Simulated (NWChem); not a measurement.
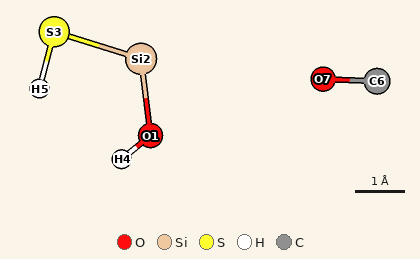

**Figure 1.** The structure (ball-and-stick view, seen on its broad side; atoms are numbered from 1 in the order of the input). Bond lengths as drawn: C–O 1.12 Å, H–O 0.96 Å, H–S 1.35 Å, O–Si 1.65 Å and S–Si 2.18 Å.

## Single-point calculation of CH2O2SSi

System: CH2O2SSi.
Method: revPBE/6-31+G*, RKS (NWChem 7.3.0).

## Input
```
start a
title "CH2O2SSi"
memory 2200 mb

geometry units angstroms noautosym nocenter noautoz
   O    -1.204660   -0.644180   -0.317500
   Si   -0.966760    0.966020   -0.071200
   S     1.157740    1.133320    0.368600
   H    -0.499360   -1.293380   -0.258900
   H     1.513040   -0.161780    0.279000
   C    -3.773440    0.707810   -4.289680
   O    -2.948340    0.645420   -3.529940
end

basis spherical bse
   O library 6-31+G*
   Si library 6-31+G*
   S library 6-31+G*
   H library 6-31+G*
   C library 6-31+G*
end

dft
   xc revpbe cpbe96
   grid fine
   convergence energy 1e-08
   iterations 100
   mulliken
   print low
end

task dft
```

Machine: 1 thread of Intel Xeon @ 2.50GHz (Skylake/Cascade Lake), 16 GiB of memory available, shared host.

Command:
```bash
nwchem a.nw > a.out
```

## Output
```
Northwest Computational Chemistry Package (NWChem) 7.3.0
             --------------------------------------------------------

           Job information
           ---------------

    nwchem branch   = 7.3.0
    use scalapack   = T
    input           = a.nw
    prefix          = a.
    data base       = ./a.db
    status          = startup
    nproc           =        1

           Memory information
           ------------------

    heap     =     72089594 doubles =      550.0 Mbytes
    stack    =     72089599 doubles =      550.0 Mbytes
    global   =    144179200 doubles =     1100.0 Mbytes (distinct from heap & stack)
    total    =    288358393 doubles =     2200.0 Mbytes
    verify   = yes
    hardfail = no

           Directory information
           ---------------------

  0 permanent = .
  0 scratch   = .

                                NWChem Input Module
                                -------------------

                                     CH2O2SSi
                                     --------

 Scaling coordinates for geometry "geometry" by  1.889725989
 (inverse scale =  0.529177249)

                             Geometry "geometry" -> ""
                             -------------------------

 Output coordinates in angstroms (scale by  1.889725989 to convert to a.u.)

  No.       Tag          Charge          X              Y              Z
 ---- ---------------- ---------- -------------- -------------- --------------
    1 O                    8.0000    -1.20466000    -0.64418000    -0.31750000
    2 Si                  14.0000    -0.96676000     0.96602000    -0.07120000
    3 S                   16.0000     1.15774000     1.13332000     0.36860000
    4 H                    1.0000    -0.49936000    -1.29338000    -0.25890000
    5 H                    1.0000     1.51304000    -0.16178000     0.27900000
    6 C                    6.0000    -3.77344000     0.70781000    -4.28968000
    7 O                    8.0000    -2.94834000     0.64542000    -3.52994000

      Atomic Mass
      -----------

      O                 15.994910
      Si                27.976930
      S                 31.972070
      H                  1.007825
      C                 12.000000

 Effective nuclear repulsion energy (a.u.)     216.0912886964

            Nuclear Dipole moment (a.u.)
            ----------------------------
        X                 Y               Z
 ---------------- ---------------- ----------------
   -94.2250637083    65.1181056350   -97.5036249150

            XYZ format geometry
            -------------------
     7
 geometry
 O                    -1.20466000    -0.64418000    -0.31750000
 Si                   -0.96676000     0.96602000    -0.07120000
 S                     1.15774000     1.13332000     0.36860000
 H                    -0.49936000    -1.29338000    -0.25890000
 H                     1.51304000    -0.16178000     0.27900000
 C                    -3.77344000     0.70781000    -4.28968000
 O                    -2.94834000     0.64542000    -3.52994000

 ==============================================================================
                                internuclear distances
 ------------------------------------------------------------------------------
       center one      |      center two      | atomic units |  angstroms
 ------------------------------------------------------------------------------
    2 Si               |   1 O                |     3.11088  |     1.64621
    3 S                |   2 Si               |     4.11202  |     2.17599
    4 H                |   1 O                |     1.81487  |     0.96039
    5 H                |   3 S                |     2.54345  |     1.34594
    7 O                |   6 C                |     2.12280  |     1.12334
 ------------------------------------------------------------------------------
                         number of included internuclear distances:          5
 ==============================================================================

 ==============================================================================
                                 internuclear angles
 ------------------------------------------------------------------------------
        center 1       |       center 2       |       center 3       |  degrees
 ------------------------------------------------------------------------------
    2 Si               |   1 O                |   4 H                |   123.09
    1 O                |   2 Si               |   3 S                |   104.27
    2 Si               |   3 S                |   5 H                |    99.81
 ------------------------------------------------------------------------------
                            number of included internuclear angles:          3
 ==============================================================================

                      Basis "ao basis" -> "" (spherical)
                      -----
  [basis functions not shown]

 Summary of "ao basis" -> "" (spherical)
 ------------------------------------------------------------------------------
       Tag                 Description            Shells   Functions and Types
 ---------------- ------------------------------  ------  ---------------------
 O                          6-31+G*                  8       18   4s3p1d
 Si                         6-31+G*                 10       22   5s4p1d
 S                          6-31+G*                 10       22   5s4p1d
 H                          6-31+G*                  2        2   2s
 C                          6-31+G*                  8       18   4s3p1d

  pbe96 is a nonlocal functional; adding pw91lda local functional.

                                 NWChem DFT Module
                                 -----------------

                                     CH2O2SSi

  Caching 1-el integrals
   Time after variat. SCF:      1.0

     ---------------------------------------------
      Total Density - Mulliken Population Analysis
     ---------------------------------------------

    Atom       Charge   Shell Charges
 -----------   ------   -------------------------------------------------------
    1 O    8     8.98   2.00  0.94  3.16  0.92  1.98 -0.13  0.11  0.01
    2 Si  14    13.37   2.00  2.00  5.97  1.15  0.95  0.85  0.18  0.12  0.04  0.12
    3 S   16    16.51   2.00  2.00  5.98  1.33  3.17  0.55  1.55 -0.08 -0.00  0.03
    4 H    1     0.40   0.36  0.05
    5 H    1     0.73   0.39  0.34
    6 C    6     5.53   2.00  0.82  1.23  0.93  0.35  0.10  0.04  0.07
    7 O    8     8.47   2.00  0.97  2.99  0.87  1.60 -0.02  0.04  0.02
   Time prior to 1st pass:      1.0

           Memory utilization after 1st SCF pass:
           Heap Space remaining (MW):       36.56            36563018
          Stack Space remaining (MW):       72.09            72088852

   convergence    iter        energy       DeltaE   RMS-Dens  Diis-err    time
 ---------------- ----- ----------------- --------- --------- ---------  ------
 d= 0,ls=0.0,diis     1   -877.1037430894 -1.09D+03  1.90D-02  1.10D+00     4.0
 d= 0,ls=0.0,diis     2   -876.4526080430  6.51D-01  1.29D-02  7.63D+00     6.6
 d= 0,ls=0.0,diis     3   -877.2150756329 -7.62D-01  4.70D-03  1.62D-01     9.2
 d= 0,ls=0.0,diis     4   -877.2260391951 -1.10D-02  2.48D-03  6.42D-02    11.8
 d= 0,ls=0.0,diis     5   -877.2341814915 -8.14D-03  7.19D-04  6.96D-03    14.5
  Resetting Diis
 d= 0,ls=0.0,diis     6   -877.2348385814 -6.57D-04  3.56D-04  1.17D-03    17.2
 d= 0,ls=0.0,diis     7   -877.2349958405 -1.57D-04  2.83D-04  3.79D-05    20.0
 d= 0,ls=0.0,diis     8   -877.2349742299  2.16D-05  1.61D-04  1.65D-04    22.7
 d= 0,ls=0.0,diis     9   -877.2350028993 -2.87D-05  2.63D-05  4.78D-06    25.5
 d= 0,ls=0.0,diis    10   -877.2350034717 -5.72D-07  5.06D-06  3.50D-07    28.2
 d= 0,ls=0.0,diis    11   -877.2350035127 -4.10D-08  1.18D-06  3.27D-08    30.9
 d= 0,ls=0.0,diis    12   -877.2350035157 -2.98D-09  6.43D-07  7.71D-09    33.7

         Total DFT energy =     -877.235003515657
      One electron energy =    -1639.832094667001
           Coulomb energy =      616.124765866748
    Exchange-Corr. energy =      -69.618963411798
 Nuclear repulsion energy =      216.091288696394

 Numeric. integr. density =       53.999987266960

     Total iterative time =     32.7s

     ---------------------------------------------
      Total Density - Mulliken Population Analysis
     ---------------------------------------------

    Atom       Charge   Shell Charges
 -----------   ------   -------------------------------------------------------
    1 O    8     8.60   2.00  0.91  2.93  0.97  1.76 -0.17  0.20  0.02
    2 Si  14    13.81   2.00  2.00  5.96  1.20  1.34  0.86  0.09  0.17  0.04  0.17
    3 S   16    16.17   2.00  2.00  5.97  1.36  3.09  0.56  1.26 -0.12  0.01  0.04
    4 H    1     0.53   0.48  0.05
    5 H    1     0.89   0.51  0.39
    6 C    6     5.92   2.00  0.82  1.61  0.91  0.35  0.14  0.03  0.07
    7 O    8     8.07   2.00  0.95  2.85  0.89  1.32 -0.01  0.04  0.03

     -------------------------------------------
      Total Density - Lowdin Population Analysis
     -------------------------------------------

    Atom       Charge   Shell Charges
 -----------   ------   -------------------------------------------------------
    1 O    8     8.79   1.99  0.86  2.76  0.65  1.86  0.15  0.48  0.03
    2 Si  14    13.47   2.00  1.99  5.87  0.82  1.29  0.42  0.55  0.17  0.12  0.24
    3 S   16    16.29   2.00  1.99  5.90  1.09  2.80  0.52  1.56  0.12  0.26  0.05
    4 H    1     0.61   0.43  0.18
    5 H    1     0.85   0.48  0.37
    6 C    6     5.79   1.99  0.67  1.48  0.56  0.72  0.17  0.07  0.14
    7 O    8     8.20   1.99  0.84  2.66  0.60  1.50  0.21  0.33  0.06

 Task  times  cpu:       33.6s     wall:       33.6s
 Total times  cpu:       33.7s     wall:       33.7s
```

## Summary

- outcome: converged
- total energy: −877.235004 hartree
- wall time: 35 s
- peak memory: 0.12 GiB
